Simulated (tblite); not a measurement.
## Geometry relaxation, with input and output: C₅H₉N₃Si

- system: C₅H₉N₃Si, SMILES C=CCn1ncc([SiH3])n1
- method: GFN2-xTB geometry optimisation, gas phase (tblite 0.8.0)

It belongs to a series of runs on one base structure; here: H replaced by allyl.

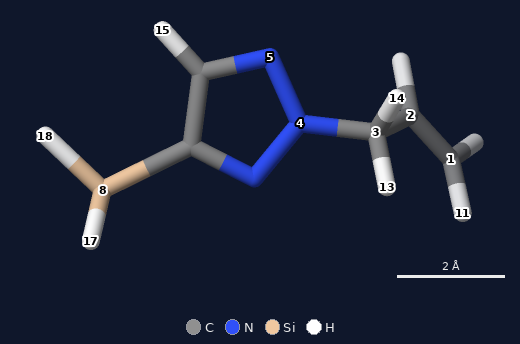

Fig. 1: The structure as given in the input (stick view, seen at a tilt; atoms are numbered from 1 in the order of the input). Bond lengths as drawn: C–C 1.32 to 1.51 Å, C–H 1.08 to 1.10 Å, C–N 1.33 to 1.45 Å, C–Si 1.86 Å, H–Si 1.48 to 1.49 Å and N–N 1.35 to 1.37 Å.

Input file:
```
{"job": {"kind": "relax", "xc": "GFN2-xTB", "basis": "xTB"}, "charge": 0, "multiplicity": 1}
C     -3.397700    -0.183500    -0.884500
C     -2.577000    -0.306100     0.147400
C     -1.609200     0.750000     0.634400
N     -0.236900     0.294100     0.658600
N      0.220700    -0.478500     1.695000
C      1.493000    -0.662000     1.331700
C      1.760500     0.009900     0.126000
Si     3.425000     0.016400    -0.713700
N      0.655800     0.623100    -0.296300
H     -4.070500    -0.995500    -1.165500
H     -3.449100     0.726000    -1.479100
H     -2.568900    -1.246800     0.720100
H     -1.651900     1.645100     0.002700
H     -1.872200     1.060300     1.647700
H      2.142500    -1.248600     1.966200
H      3.353000    -0.598200    -2.060700
H      3.976600     1.388900    -0.840800
H      4.397500    -0.788400     0.072500
```

The first line tells a small driver script what to run in tblite; the rest is the geometry in Å.

Run on 1 CPU thread, shared host.

Launched with:
```bash
OMP_NUM_THREADS=1 python <driver script> task.json out
```

Output:
```
step      E/eV     max force
  0    -700.18857    3.247
  1    -700.37264    0.786
  2    -700.39872    0.305
  3    -700.40500    0.219
  4    -700.41062    0.194
  5    -700.41496    0.184
  6    -700.41904    0.157
  7    -700.42317    0.170
  8    -700.42620    0.161
  9    -700.42858    0.147
 10    -700.43088    0.119
 11    -700.43271    0.103
 12    -700.43409    0.095
 13    -700.43526    0.100
 14    -700.43641    0.081
 15    -700.43745    0.090
 16    -700.43831    0.080
 17    -700.43905    0.076
 18    -700.43982    0.076
 19    -700.44068    0.084
 20    -700.44168    0.089
 21    -700.44281    0.102
 22    -700.44392    0.092
 23    -700.44479    0.075
 24    -700.44538    0.057
 25    -700.44582    0.054
 26    -700.44622    0.059
 27    -700.44656    0.053
 28    -700.44684    0.040
 29    -700.44708    0.035
 30    -700.44727    0.034
 31    -700.44741    0.026
 32    -700.44750    0.025
 33    -700.44758    0.023
 34    -700.44767    0.025
 35    -700.44780    0.028
 36    -700.44792    0.029
 37    -700.44802    0.025
 38    -700.44809    0.023
 39    -700.44814    0.017
 40    -700.44817    0.011
 41    -700.44819    0.012
 42    -700.44821    0.013
 43    -700.44823    0.012
 44    -700.44825    0.011
 45    -700.44827    0.010
 46    -700.44829    0.012
 47    -700.44832    0.014
 48    -700.44834    0.012
 49    -700.44837    0.015
 50    -700.44840    0.017
 51    -700.44843    0.015
 52    -700.44846    0.014
 53    -700.44849    0.014
 54    -700.44851    0.010
 55    -700.44853    0.012
 56    -700.44855    0.018
 57    -700.44858    0.015
 58    -700.44860    0.010
```

Trajectory as extended XYZ (Å, eV, eV/Å), 6 of the 59 frames kept, from step=0 to step=58:
```
18
Properties=species:S:1:pos:R:3:forces:R:3 step=0 energy=-700.18857
C    -3.3977   -0.1835   -0.8845    0.0090  -0.0020   0.0640
C    -2.5770   -0.3061    0.1474    0.0560  -0.4120   0.1350
C    -1.6092    0.7500    0.6344   -0.0120   0.1330  -0.2760
N    -0.2369    0.2941    0.6586    0.0220  -0.2340   0.5030
N     0.2207   -0.4785    1.6950    0.5820   1.4130  -2.8650
C     1.4930   -0.6620    1.3317   -0.7570  -0.1710   0.8080
C     1.7605    0.0099    0.1260    0.4480  -0.0330  -0.1460
Si    3.4250    0.0164   -0.7137    0.7230   0.0820  -0.5130
N     0.6558    0.6231   -0.2963   -0.7360  -1.3130   2.2560
H    -4.0705   -0.9955   -1.1655    0.2870   0.4110   0.0920
H    -3.4491    0.7260   -1.4791    0.0260  -0.3050   0.1700
H    -2.5689   -1.2468    0.7201    0.1060   0.5450  -0.2480
H    -1.6519    1.6451    0.0027    0.0390  -0.1910  -0.1150
H    -1.8722    1.0603    1.6477   -0.0450  -0.1600   0.1660
H     2.1425   -1.2486    1.9662   -0.0630   0.2020  -0.3200
H     3.3530   -0.5982   -2.0607   -0.1000   0.1420   0.2780
H     3.9766    1.3889   -0.8408   -0.2320  -0.2860   0.0700
H     4.3975   -0.7884    0.0725   -0.3530   0.1770  -0.0580
18
Properties=species:S:1:pos:R:3:forces:R:3 step=12 energy=-700.43409
C    -3.3684   -0.1767   -0.8698    0.0100  -0.0340   0.0310
C    -2.5390   -0.3167    0.1453    0.0270   0.0160   0.0080
C    -1.5977    0.7539    0.6103    0.0760   0.0340   0.0360
N    -0.2377    0.2881    0.6546    0.0380  -0.0150   0.0210
N     0.2022   -0.4590    1.6404   -0.0220  -0.0140   0.0180
C     1.4731   -0.6743    1.3504   -0.0390   0.0000   0.0400
C     1.7776   -0.0188    0.1450    0.0070  -0.0150   0.0050
Si    3.4214    0.0299   -0.7464    0.0060  -0.0160   0.0190
N     0.6555    0.5787   -0.2573    0.0250  -0.0320   0.0080
H    -4.0460   -0.9637   -1.1496   -0.0250  -0.0030  -0.0570
H    -3.4101    0.7303   -1.4518    0.0030  -0.0390   0.0200
H    -2.4999   -1.2245    0.7322   -0.0160  -0.0270  -0.0610
H    -1.6312    1.6242   -0.0460    0.0060   0.0060  -0.0210
H    -1.8670    1.0345    1.6331   -0.0240   0.0870   0.0290
H     2.1076   -1.2548    1.9895   -0.0370   0.0150  -0.0450
H     3.3029   -0.5785   -2.0706   -0.0250   0.0170  -0.0190
H     3.9235    1.4000   -0.8390   -0.0370   0.0280  -0.0180
H     4.3247   -0.7663    0.0912    0.0250  -0.0070  -0.0150
18
Properties=species:S:1:pos:R:3:forces:R:3 step=23 energy=-700.44479
C    -3.3472   -0.1781   -0.8658   -0.0050  -0.0280  -0.0020
C    -2.5195   -0.3150    0.1512    0.0640   0.0190  -0.0340
C    -1.5873    0.7706    0.6073    0.0400   0.0130   0.0060
N    -0.2334    0.2929    0.6800    0.0000   0.0070   0.0010
N     0.1904   -0.4603    1.6682   -0.0010  -0.0020  -0.0290
C     1.4568   -0.6992    1.3771    0.0230   0.0000  -0.0130
C     1.7752   -0.0540    0.1695   -0.0100  -0.0030   0.0290
Si    3.4039    0.0259   -0.7469   -0.0520   0.0140  -0.0050
N     0.6644    0.5613   -0.2337   -0.0230   0.0080   0.0160
H    -4.0092   -0.9698   -1.1678   -0.0230  -0.0290  -0.0180
H    -3.4032    0.7351   -1.4363   -0.0020  -0.0120   0.0310
H    -2.4516   -1.2392    0.7100   -0.0310   0.0460   0.0000
H    -1.6023    1.6092   -0.0912    0.0100   0.0080   0.0210
H    -1.8708    1.1089    1.6104   -0.0190  -0.0100  -0.0180
H     2.0827   -1.2941    2.0079   -0.0070  -0.0180   0.0320
H     3.2529   -0.5470   -2.0825   -0.0060  -0.0360  -0.0250
H     3.8430    1.4165   -0.8516    0.0120   0.0250   0.0200
H     4.3467   -0.7574    0.0558    0.0310  -0.0030  -0.0140
18
Properties=species:S:1:pos:R:3:forces:R:3 step=35 energy=-700.44780
C    -3.3415   -0.1842   -0.8697    0.0060  -0.0020  -0.0090
C    -2.5064   -0.3087    0.1429    0.0070  -0.0100  -0.0230
C    -1.5794    0.7797    0.6028   -0.0220   0.0100  -0.0020
N    -0.2291    0.2988    0.6916   -0.0050   0.0000   0.0040
N     0.1841   -0.4649    1.6749   -0.0020  -0.0110   0.0080
C     1.4508   -0.7121    1.3887   -0.0050  -0.0060   0.0110
C     1.7780   -0.0622    0.1872    0.0010   0.0160  -0.0090
Si    3.3917    0.0278   -0.7533    0.0270  -0.0060   0.0000
N     0.6737    0.5656   -0.2158    0.0020   0.0020  -0.0050
H    -3.9964   -0.9833   -1.1717    0.0040   0.0000   0.0170
H    -3.4099    0.7292   -1.4377    0.0030  -0.0040  -0.0030
H    -2.4370   -1.2278    0.7087   -0.0040   0.0050   0.0000
H    -1.5809    1.6176   -0.0958   -0.0090   0.0120  -0.0150
H    -1.8826    1.1214    1.5979    0.0110   0.0000   0.0250
H     2.0644   -1.3153    2.0243    0.0050  -0.0110   0.0040
H     3.2270   -0.5524   -2.0869   -0.0110   0.0090   0.0110
H     3.8175    1.4252   -0.8462   -0.0030  -0.0080  -0.0090
H     4.3671   -0.7480    0.0200   -0.0050   0.0030  -0.0060
18
Properties=species:S:1:pos:R:3:forces:R:3 step=46 energy=-700.44829
C    -3.3370   -0.1868   -0.8738   -0.0050   0.0000   0.0010
C    -2.5024   -0.3060    0.1396    0.0030  -0.0020   0.0020
C    -1.5787    0.7836    0.6022    0.0030   0.0060   0.0060
N    -0.2279    0.3025    0.6928   -0.0010  -0.0020   0.0030
N     0.1798   -0.4680    1.6737    0.0040  -0.0020  -0.0030
C     1.4473   -0.7162    1.3916    0.0060   0.0030  -0.0080
C     1.7809   -0.0595    0.1948    0.0020   0.0040   0.0020
Si    3.3920    0.0281   -0.7515   -0.0060   0.0020  -0.0010
N     0.6793    0.5723   -0.2095   -0.0050   0.0010   0.0050
H    -3.9912   -0.9893   -1.1665   -0.0020  -0.0070  -0.0090
H    -3.4090    0.7229   -1.4466    0.0050   0.0040  -0.0060
H    -2.4347   -1.2234    0.7077    0.0030  -0.0060   0.0080
H    -1.5822    1.6241   -0.0936    0.0010   0.0010  -0.0070
H    -1.8808    1.1204    1.5997   -0.0030   0.0030   0.0090
H     2.0580   -1.3247    2.0256   -0.0080  -0.0010  -0.0020
H     3.2094   -0.5503   -2.0830   -0.0010  -0.0030  -0.0010
H     3.8155    1.4250   -0.8539    0.0040  -0.0010   0.0000
H     4.3729   -0.7485    0.0123   -0.0010  -0.0010   0.0020
18
Properties=species:S:1:pos:R:3:forces:R:3 step=58 energy=-700.44860
C    -3.3269   -0.1924   -0.8767    0.0000   0.0000   0.0020
C    -2.5006   -0.3061    0.1442   -0.0020   0.0050   0.0060
C    -1.5812    0.7874    0.6072    0.0010   0.0040  -0.0010
N    -0.2299    0.3079    0.6980    0.0020   0.0060   0.0050
N     0.1755   -0.4741    1.6706    0.0060  -0.0020  -0.0030
C     1.4434   -0.7193    1.3879    0.0070   0.0000  -0.0070
C     1.7798   -0.0484    0.1998    0.0000  -0.0030  -0.0010
Si    3.3880    0.0304   -0.7527   -0.0060   0.0010   0.0010
N     0.6792    0.5884   -0.1991   -0.0030  -0.0030   0.0010
H    -3.9769   -0.9970   -1.1742    0.0030  -0.0020   0.0010
H    -3.3953    0.7157   -1.4530    0.0050  -0.0030  -0.0020
H    -2.4339   -1.2207    0.7175   -0.0030   0.0010  -0.0020
H    -1.5841    1.6253   -0.0917   -0.0030   0.0060  -0.0020
H    -1.8844    1.1273    1.6037   -0.0040  -0.0060  -0.0020
H     2.0516   -1.3366    2.0157   -0.0020   0.0000   0.0000
H     3.1932   -0.5536   -2.0801    0.0010  -0.0020  -0.0030
H     3.8266    1.4216   -0.8648   -0.0060   0.0050   0.0020
H     4.3671   -0.7496    0.0094    0.0030  -0.0070   0.0050
```

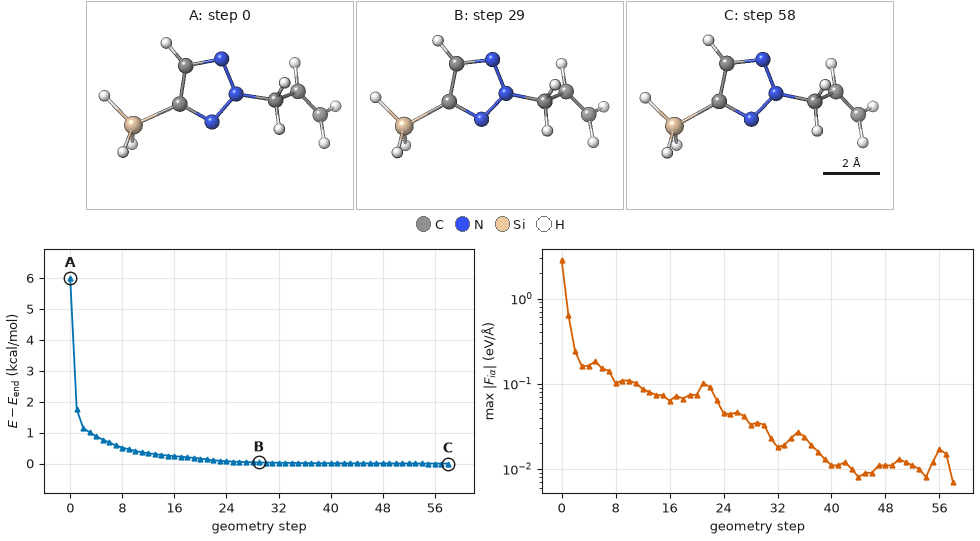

Fig. 2: Frames of the relaxation (ball-and-stick view, seen at a tilt) above the curves, on which the letters mark them (steps are counted from 0).

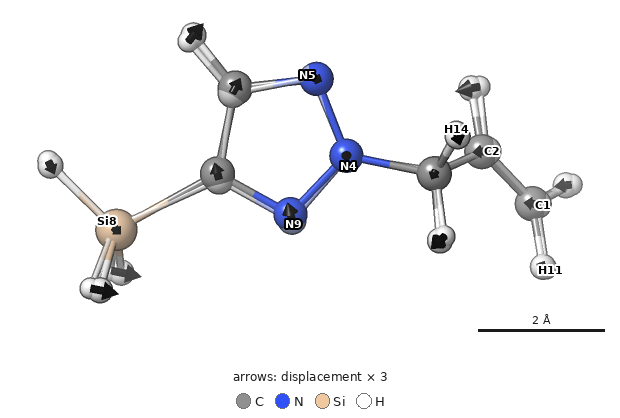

Fig. 3: Start (faint) and end (solid) with the displacements as black arrows, magnified 3 times (ball-and-stick view, seen at a tilt). The two geometries are laid on each other by the best rigid fit. After 58 geometry steps the energy has fallen by 6.00 kcal/mol. The largest force component goes from 2.9 to 0.007 eV/Å. The atom that moves furthest after the best rigid fit is H16 (0.17 Å). Largest moves by element: H 0.17 Å, N 0.11 Å, C 0.10 Å, Si 0.06 Å. Among the contacts that change: N4–N5 1.371 → 1.312 Å, N4–N9 1.348 → 1.308 Å, Si8–H18 1.487 → 1.466 Å, C2–H12 1.101 → 1.081 Å. Among the angles that change: C6–C7–Si8 123.9° → 131.0°, Si8–C7–N9 126.6° → 122.5°, H16–Si8–H18 106.7° → 110.4°. (Atoms are counted from 1 in the order of the input.)

Key numbers:

- outcome: converged
- total energy: −700.4486 eV
- peak memory: 0.18 GiB

Timing: the GFN2-xTB geometry optimisation behind this (18 atoms in its input) took 0.39 s of wall time on one thread of Arm Neoverse V2. The machine was shared, so the time is rough.
